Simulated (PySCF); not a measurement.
## Electronic structure of C3H12OSi2 (SMILES COCC([SiH3])[SiH3]) in real space

Input file:

```
{"job": {"kind": "nmr", "xc": "PBE0", "basis": "pcSseg-1", "pop": false}, "charge": 0, "multiplicity": 1}
C      2.405300    -1.184500    -0.537200
O      1.455800    -0.459200     0.194600
C      0.527700     0.249500    -0.596400
C     -0.525200     0.789300     0.350900
Si    -0.745400    -0.565700     1.681700
Si    -2.090700     1.328900    -0.571300
H      3.039000    -0.516300    -1.133900
H      3.019200    -1.719500     0.185100
H      1.923500    -1.903700    -1.212100
H      0.073100    -0.438500    -1.327700
H      1.037100     1.044600    -1.163600
H     -0.106500     1.663800     0.856800
H     -1.980400    -0.252100     2.414600
H     -0.920400    -1.865800     1.033900
H      0.357900    -0.591400     2.635900
H     -1.739200     2.294800    -1.620200
H     -3.017100     1.961800     0.366200
H     -2.722300     0.170200    -1.208800
```

Command:

```sh
OMP_NUM_THREADS=1 python probes_run.py task.json out
```

Geometry: GFN2-xTB, NEB image 0 of 0 to 8.

Theory: PySCF, PBE0/pcSseg-1, SCF density, gas phase, non-relativistic.

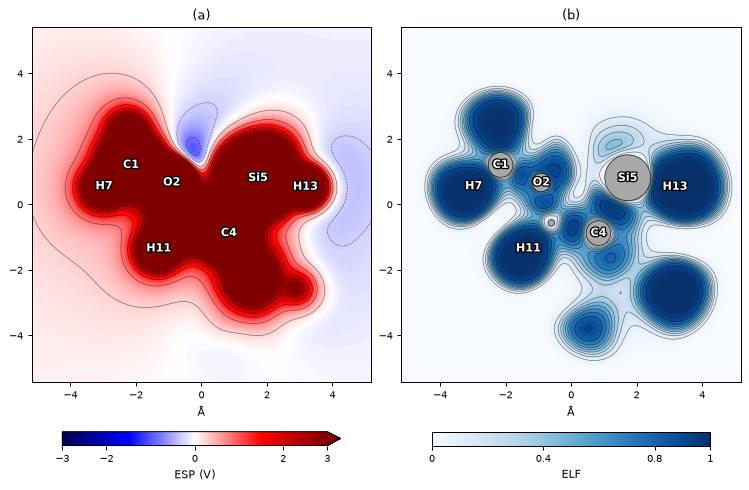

Figure 1. (a) molecular electrostatic potential; (b) electron localisation function on the plane of atoms C4, Si5 and H13. Grey discs cover the atomic cores in the ELF map.

Question: What do the fields say about this system?

Answer: Atoms in the plane: C, O, Si and H. C–O (1.40 Å): the ELF peaks at about 0.90 between the atoms (a polar covalent bond). C–Si (1.91 Å): the ELF peaks at about 0.95 between the atoms; a covalent bond. C–H (1.10 Å): the ELF climbs to about 1 towards the hydrogen, as it does in any bond to H; a covalent bond by its length. Si–H (1.47 Å): the ELF climbs to about 1 towards the hydrogen. The ELF also peaks beside O2, away from the bonds: lone-pair regions. In this plane, outside the dense part of the molecule, the potential is most negative (−1.0 V) near O2.

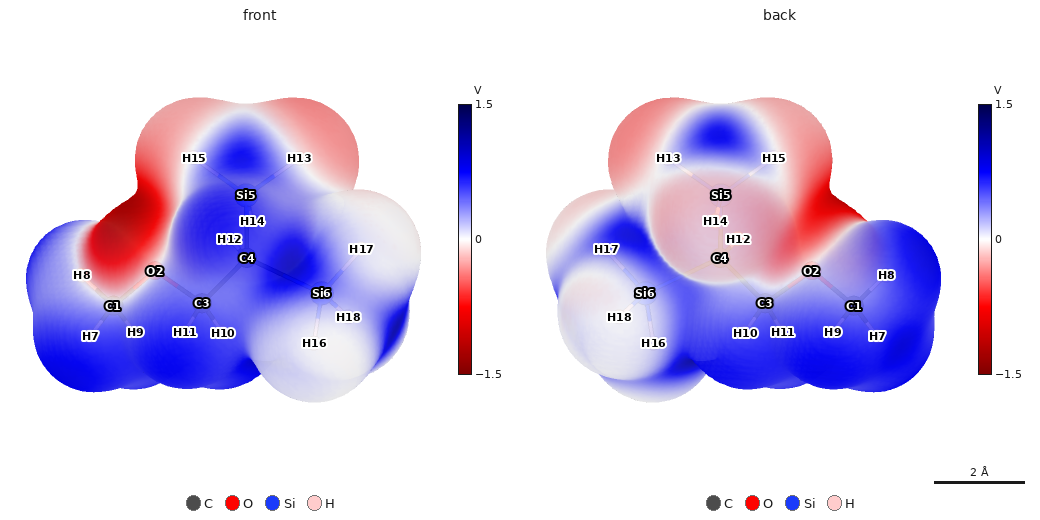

Figure 2. The electrostatic potential painted on the density surface at 0.002 e/bohr³, seen from the front and from behind; red is negative and blue positive.

Question: Which sites attract a positive test charge, and which a negative one?

Answer: A positive charge is drawn to the negative regions and a negative charge to the positive ones. The most negative region (about −1.2 V) lies over O2, the most positive (about +1.0 V) over Si6. O2 is a likely acceptor of a hydrogen bond.

Question: What dipole moment does the calculation give?

Answer: Its dipole moment is 1.97 D.

Timing: the PBE0/pcSseg-1 NMR shielding run behind this (18 atoms in its input) took 29 s of wall time on one thread of Intel Xeon 6975P-C, with a peak memory of 0.82 GiB. The host was shared with other jobs, which can slow a run.
